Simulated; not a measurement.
# BP: one candidate of a structure search, part 2 of 2

Aim: relax a trial structure of BP and see where it ends.

DFT PBE, scalar-relativistic, plane waves, PAW.

### 4 Final relaxation

The end of the coarse run is made exact in the group found at a tolerance of 0.06 Å and reduced to its primitive cell.

Input file input.yaml:

```yaml
crystal:
  lattice:
    - [2.6323352502, 0.0, 0.0]
    - [0.0, 2.6323352502, 0.0]
    - [0.0, 0.0, 2.8947522246]
  atoms:
    - { symbol: B, position: [0.5, 0.5, 0.5] }
    - { symbol: P, position: [0.0, 0.0, 0.0] }
basis:
  ecutwfc: 420
kpoints:
  mp_grid: { grid: [20, 20, 20] }
hamiltonian:
  xc: pbe
scf:
  occupations: { method: gaussian, width: 0.1 }
output:
  forces: true
  stress: true
  eigenvalues: true
relax:
  adjacent_minimum: "off"
  f_tol: 0.01
  max_steps: 80
  cell: { stress_tol: 0.05 }
```

Launch:

```
$ dft run input.yaml --threads 1 --pin off --max-ram 2048MiB --backend cpu --events-out ev --progress --plain --runs-dir out
```

The program printed (excerpt; [...] marks lines left out):

```text
Warning: RAYON_NUM_THREADS=1 ignored (pool sized by the plan → 1); use --threads N
[...]
Pseudopotentials: kind: paw
Pseudopotential: B, paw, valence charge 3, recommended cutoff 420 eV (normal), B.paw
Pseudopotential: P, paw, valence charge 5, recommended cutoff 420 eV (normal), P.paw
Functional definition: PBE
[...]
Crystal: 2 atoms, lattice volume = 20.058 Å³
Basis set: ecut = 420 eV, 397 PW (Γ), exchange–correlation on 36×36×40 points (8 copies of the dense FFT grid, shifted against one another)
Bands: 8, of which v1, the nominal top of the filled ones, is band 4 counted from 1 (3 counted from 0)
Symmetry: 16 space group operations
Space group: P4/mmm (ITA 123), of the structure as read, at distance tolerance 2.7e-5 Å
k-points: 726 of 8000
[...]
SCF iter   1: F=—  HF=-908.746064 eV  |F-HF|=—  |Δ(HF+E_count)|=         —  Δρ=2.13e-3  dr2=3.96e-4  ethr=1.77e-3  ⟨swp⟩=5.9  Hψ=105341  notcnv=0  defer=307
[...]
  atom   1  B     -0.00000000    -0.00000000    -0.00000000
  atom   2  P     -0.00000000     0.00000000     0.00000000
[...]
--- Stress (GPa, compression-positive) ---
        0.032541       0.000000       0.000000
        0.000000       0.032541       0.000000
        0.000000       0.000000      -0.016275
  P = ⅓ Tr σ = 0.0163 GPa (0.163 kbar)
--- Band table (eV; the first three rows and the last of 726) ---
  k-point 0: bands = ["-4.9228", "10.6115", "11.4427", "11.4427", "14.2891", "16.5914", "16.7602", "23.0207", "23.1631", "23.1631", "29.5858", "29.5858"]
[...]
--- Relaxed structure (4 steps of the walk, 4 accepted, 1 SCFs on fresh bases) ---
  F+E_penalty+E_count = -908.76741473 eV   max|allowed force component| = 3.451e-30 eV/Å   (the final SCF, on the basis selected at the relaxed cell)
  cell:  # Å, volume = 20.0180 Å³
    - [2.6911890931688327, 0.0, 0.0]
    - [0.0, 2.6911890931688327, 0.0]
    - [0.0, 0.0, 2.7639587656195466]
  atoms:
    - { symbol: B, position: [0.49999999999999994, 0.49999999999999994, 0.5] }
    - { symbol: P, position: [-5.71596178312853e-37, -8.431043630114581e-36, 0.0] }
```

Wall time 72 s (1 thread of Intel Xeon Platinum 8259CL at 2.50GHz (Skylake/Cascade Lake), shared host); peak memory 0.54 GiB.

The steps of the relaxation:

| step | energy from step 1 (eV/cell) | largest force component (eV/Å) | pressure (GPa) | volume (Å³) |
| --- | --- | --- | --- | --- |
| 1 | 0.0000 | 0.0000 | -0.43 | 20.06 |
| 2 | -0.0151 | 0.0000 | 0.16 | 19.99 |
| 3 | -0.0211 | 0.0000 | 0.09 | 20.01 |
| 4 | -0.0211 | 0.0000 | -0.01 | 20.02 |
| 5 | -0.0213 | 0.0000 | 0.02 | 20.02 |

Step 1 is the start. Step 5 repeats the geometry before it on a plane-wave basis chosen anew for that cell, so its energy need not be comparable with the rows above.

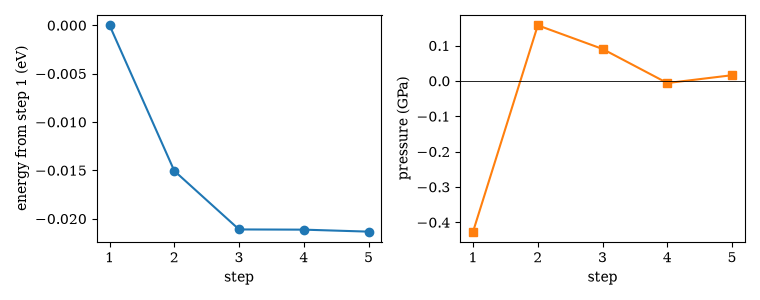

Energy and pressure along the relaxation.

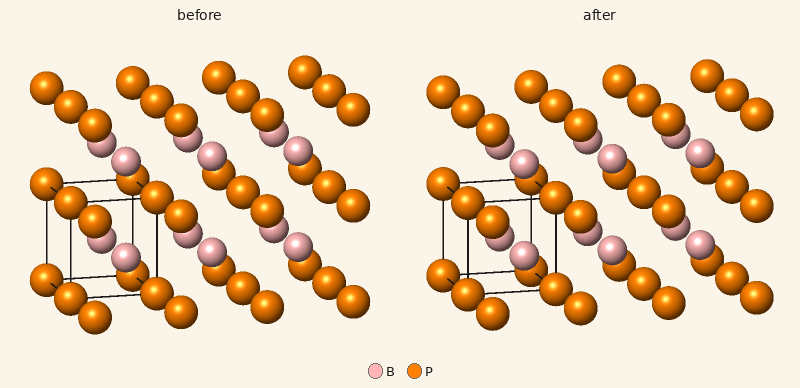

The structure before (left) and after (right) the relaxation, drawn at the same scale.

|  | before | after | change |
| --- | --- | --- | --- |
| a (Å) | 2.632 | 2.691 | +2.2 % |
| b (Å) | 2.632 | 2.691 | +2.2 % |
| c (Å) | 2.895 | 2.764 | -4.5 % |
| volume (Å³/atom) | 10.03 | 10.01 | -0.2 % |
| shortest distance (Å) | 2.358 | 2.352 | -0.3 % |
| space group (0.01 Å) | P4/mmm | P4/mmm | same |

The run keeps the 16 symmetry operations of the start, so it could not have lowered the symmetry.

### 5 A further run, with the input changed

Input file input.yaml:

```yaml
crystal:
  lattice:
    - [5.08561027, 0.0, 0.0]
    - [0.0, 5.08561027, 0.0]
    - [0.0, 0.0, 5.22312502]
  atoms:
    - { symbol: B, position: [0.5, 0.5, 0.5] }
    - { symbol: P, position: [0.0, 0.0, 0.0] }
basis:
  ecutwfc: 420
kpoints:
  mp_grid: { grid: [20, 20, 20] }
hamiltonian:
  xc: pbe
scf:
  occupations: { method: gaussian, width: 0.1 }
  max_iter: 80
output:
  forces: true
  eigenvalues: true
  stress: true
```

Launch:

```
$ dft run input.yaml --threads 1 --pin off --max-ram 2048MiB --backend cpu --events-out ev --progress --plain --runs-dir out
```

The program printed (excerpt; [...] marks lines left out):

```text
Warning: RAYON_NUM_THREADS=1 ignored (pool sized by the plan → 1); use --threads N
[...]
[... 4 set-up lines as earlier in the session ...]
[...]
Crystal: 2 atoms, lattice volume = 135.088 Å³
Basis set: ecut = 420 eV, 2617 PW (Γ), exchange–correlation on 72×72×72 points (8 copies of the dense FFT grid, shifted against one another)
Bands: 8, of which v1, the nominal top of the filled ones, is band 4 counted from 1 (3 counted from 0)
[... 1 set-up line as earlier in the session ...]
Space group: P4/mmm (ITA 123), of the structure as read, at distance tolerance 5.1e-5 Å
k-points: 726 of 8000
[...]
SCF iter   1: F=—  HF=-901.606248 eV  |F-HF|=—  |Δ(HF+E_count)|=         —  Δρ=1.09e-2  dr2=6.58e-1  ethr=1.77e-3  ⟨swp⟩=5.2  Hψ=37325  notcnv=0
[...]
SCF iter   8: F=-901.529007 eV  HF=-901.529007 eV  |F-HF|=6.78e-9  |Δ(HF+E_count)|=   1.05e-7  Δρ=1.63e-6  dr2=1.04e-8  ethr=9.06e-10  ⟨swp⟩=2.8  Hψ=21771  notcnv=0
[...]
SCF converged after 8 iterations
Free energy (F): -901.529007 eV
[...]
E sigma→0 (E₀):  -901.511564 eV
Entropy (-TS):   -0.034885 eV (-17.442 meV/atom)
Fermi energy:    -2.472595 eV
[...]
--- Forces (eV/Å), atoms counted from 1 ---
  atom   1  B     -0.00000000    -0.00000000     0.00000000
  atom   2  P      0.00000000    -0.00000000     0.00000000
[...]
--- Stress (GPa, compression-positive) ---
       -3.100717       0.000000       0.000000
        0.000000      -3.100717       0.000000
        0.000000       0.000000      -3.015266
  P = ⅓ Tr σ = -3.0722 GPa (-30.722 kbar)
--- Band table (eV; the first three rows and the last of 726) ---
  k-point 0: bands = ["-10.9495", "-7.8184", "-2.5214", "-2.4557", "-2.4557", "-1.4172", "-1.4151", "-1.4151"]
[...]
```

Run time: 61 s. Hardware: 1 thread of Intel Xeon Platinum 8259CL at 2.50GHz (Skylake/Cascade Lake), shared host; peak memory 1.1 GiB.

### 6 A look at that input

This run ends as converged. Convergence says nothing about whether the input makes sense.

The structure is inflated by the factor 1.89 between bohr and ångström. The shortest distance in the input is 4.44 Å, between atoms 1 (B) and 2 (P).

Remedy: convert the lengths to the unit that the input reads.

| run | ending | energy change | pressure (GPa) | gap (eV) | force (eV/Å) | cycles | time |
| --- | --- | --- | --- | --- | --- | --- | --- |
| step 4 | converged | 0 | 0.0 | 0.00 | 0.00 | - | 72 s |
| altered | converged | +3.62 eV/atom | -3.1 | 0.00 | 0.00 | 8 | 61 s |

Changing the structure moves the energy by +3.62 eV/atom, and the pressure goes from 0.0 to -3.1 GPa.

### 7 What came out

The summary covers parts 1 to 2. Changes of volume or cell count from the first structure of part 1.

```
                              quantity                                                                      value
symmetry at the end (tolerance 0.05 Å)                                               space group P4/mmm (No. 123)
                     conventional cell  a = 2.691 Å, b = 2.691 Å, c = 2.764 Å, α = 90.00°, β = 90.00°, γ = 90.00°
                                volume                                                              10.01 Å³/atom
     energy over the elements, black P                                                              +1.41 eV/atom
                       gap on the mesh                                                               none (metal)
```

In words: The space group P4/mmm (No. 123) is kept, and the volume per atom shrinks by 27.2 % from the first guess. With a positive formation energy it can't be a ground state. No finished test with a distortion of lower symmetry is shown, so the end may be a saddle point.
